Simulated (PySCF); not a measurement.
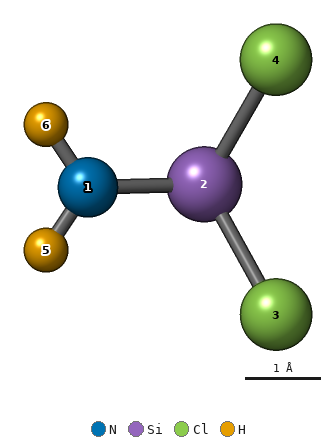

Figure 1. The structure (ball-and-stick view, seen on its broad side; atoms are numbered from 1 in the order of the input).

# Property calculation, with input and output: SiNH2Cl2

System: SiNH2Cl2, multiplicity 2.
Method: TPSSh/6-31G*, UKS (PySCF 2.14.0).

The geometry comes from this level: PBE0-D4/def2-TZVP.

Input file (calc.py)
```python
from pyscf import gto, dft

molecule = gto.M(
    atom=[
    ('N', (-0.044400, 0.895300, -0.153600)),
    ('Si', (-0.339600, -0.701400, 0.363200)),
    ('Cl', (1.300200, -1.294100, 1.459200)),
    ('Cl', (-0.574100, -1.849600, -1.330500)),
    ('H', (0.310900, 1.580200, 0.495200)),
    ('H', (-0.610900, 1.305500, -0.879600)),
],
    max_memory=1860,
    basis='6-31g*',
    verbose=3,
    spin=1,
)

calc0 = dft.UKS(molecule, xc='tpssh')
calc0.grids.level = 6
calc0.conv_tol = 1e-10
calc0.kernel()
if not calc0.converged:
    calc0 = calc0.newton().run(calc0.mo_coeff, calc0.mo_occ)

etot = calc0.e_tot
print(f'total energy: {etot:.8f} hartree')
dip = calc0.dip_moment()
pop, q = calc0.mulliken_pop()
quad = calc0.quad_moment()
```

Machine: 1 thread of Arm Neoverse V1, 24 GiB of memory available, shared host.

Run as:
```bash
OMP_NUM_THREADS=1 python calc.py
```

The program's output
```
WARN: HOMO -0.176402116491772 >= LUMO -0.176402116491771

converged SCF energy = -1265.91410007877  <S^2> = 0.75225666  2S+1 = 2.0022554
total energy: -1265.91410008 hartree
Dipole moment(X, Y, Z, Debye): -1.05161,  3.14472,  0.08010
 ** Mulliken pop       alpha | beta **
pop of  0 N 1s        0.99855 | 0.99852
pop of  0 N 2s        0.39140 | 0.38395
pop of  0 N 3s        0.41888 | 0.42196
pop of  0 N 2px       0.47500 | 0.41315
pop of  0 N 2py       0.41506 | 0.40295
pop of  0 N 2pz       0.42839 | 0.39213
pop of  0 N 3px       0.35409 | 0.33638
pop of  0 N 3py       0.22484 | 0.22348
pop of  0 N 3pz       0.28116 | 0.27149
pop of  0 N 3dxy      0.00145 | 0.00136
pop of  0 N 3dyz      0.00345 | 0.00343
pop of  0 N 3dz^2     0.00016 | 0.00017
pop of  0 N 3dxz      0.00227 | 0.00259
pop of  0 N 3dx2-y2    0.00110 | 0.00114
pop of  1 Si 1s        0.99986 | 0.99983
pop of  1 Si 2s        0.99866 | 0.99762
pop of  1 Si 3s        0.57873 | 0.43433
pop of  1 Si 4s        0.24314 | 0.01909
pop of  1 Si 2px       0.99422 | 0.99314
pop of  1 Si 2py       0.99374 | 0.99374
pop of  1 Si 2pz       0.99369 | 0.99317
pop of  1 Si 3px       0.36418 | 0.18928
pop of  1 Si 3py       0.27292 | 0.25928
pop of  1 Si 3pz       0.31300 | 0.21865
pop of  1 Si 4px       0.09120 | 0.05185
pop of  1 Si 4py       0.03077 | 0.02235
pop of  1 Si 4pz       0.05006 | 0.02411
pop of  1 Si 3dxy      0.02431 | 0.02345
pop of  1 Si 3dyz      0.03215 | 0.03239
pop of  1 Si 3dz^2     0.02290 | 0.02300
pop of  1 Si 3dxz      0.02858 | 0.02087
pop of  1 Si 3dx2-y2    0.03326 | 0.02907
pop of  2 Cl 1s        0.99984 | 0.99984
pop of  2 Cl 2s        0.99864 | 0.99859
pop of  2 Cl 3s        0.69968 | 0.69447
pop of  2 Cl 4s        0.27737 | 0.29156
pop of  2 Cl 2px       0.99549 | 0.99485
pop of  2 Cl 2py       0.99583 | 0.99583
pop of  2 Cl 2pz       0.99560 | 0.99561
pop of  2 Cl 3px       0.60868 | 0.53736
pop of  2 Cl 3py       0.63272 | 0.63209
pop of  2 Cl 3pz       0.61442 | 0.61372
pop of  2 Cl 4px       0.23783 | 0.23286
pop of  2 Cl 4py       0.30930 | 0.31277
pop of  2 Cl 4pz       0.28047 | 0.28351
pop of  2 Cl 3dxy      0.00145 | 0.00140
pop of  2 Cl 3dyz      0.00076 | 0.00073
pop of  2 Cl 3dz^2     0.00123 | 0.00089
pop of  2 Cl 3dxz      0.00299 | 0.00299
pop of  2 Cl 3dx2-y2    0.00225 | 0.00189
pop of  3 Cl 1s        0.99984 | 0.99984
pop of  3 Cl 2s        0.99864 | 0.99859
pop of  3 Cl 3s        0.69967 | 0.69446
pop of  3 Cl 4s        0.27741 | 0.29158
pop of  3 Cl 2px       0.99593 | 0.99585
pop of  3 Cl 2py       0.99561 | 0.99556
pop of  3 Cl 2pz       0.99538 | 0.99487
pop of  3 Cl 3px       0.64225 | 0.63188
pop of  3 Cl 3py       0.61556 | 0.60949
pop of  3 Cl 3pz       0.59796 | 0.54181
pop of  3 Cl 4px       0.31512 | 0.31735
pop of  3 Cl 4py       0.28090 | 0.28368
pop of  3 Cl 4pz       0.23167 | 0.22819
pop of  3 Cl 3dxy      0.00064 | 0.00053
pop of  3 Cl 3dyz      0.00338 | 0.00346
pop of  3 Cl 3dz^2     0.00261 | 0.00232
pop of  3 Cl 3dxz      0.00138 | 0.00093
pop of  3 Cl 3dx2-y2    0.00067 | 0.00066
pop of  4 H 1s        0.24910 | 0.25219
pop of  4 H 2s        0.06573 | 0.06787
pop of  5 H 1s        0.24910 | 0.25219
pop of  5 H 2s        0.06573 | 0.06786
In total            29.00000 | 28.00000
 ** Mulliken atomic charges   ( Nelec_alpha | Nelec_beta ) **
charge of  0N =     -0.84848  (     3.99579      3.85268 )
charge of  1Si =      0.60939  (     7.06538      6.32523 )
charge of  2Cl =     -0.24548  (     8.65455      8.59093 )
charge of  3Cl =     -0.24567  (     8.65462      8.59105 )
charge of  4H =      0.36511  (     0.31483      0.32006 )
charge of  5H =      0.36513  (     0.31482      0.32005 )
Traceless quadrupole moment (Debye*A):
```

Summary

| quantity | value |
| --- | --- |
| outcome | converged |
| total energy | −1265.914100 hartree |
| basis functions | 72 |
| ⟨S²⟩ | 0.752 |
| dipole moment | 3.32 D |
| wall time | 74 s |
| peak memory | 0.45 GiB |
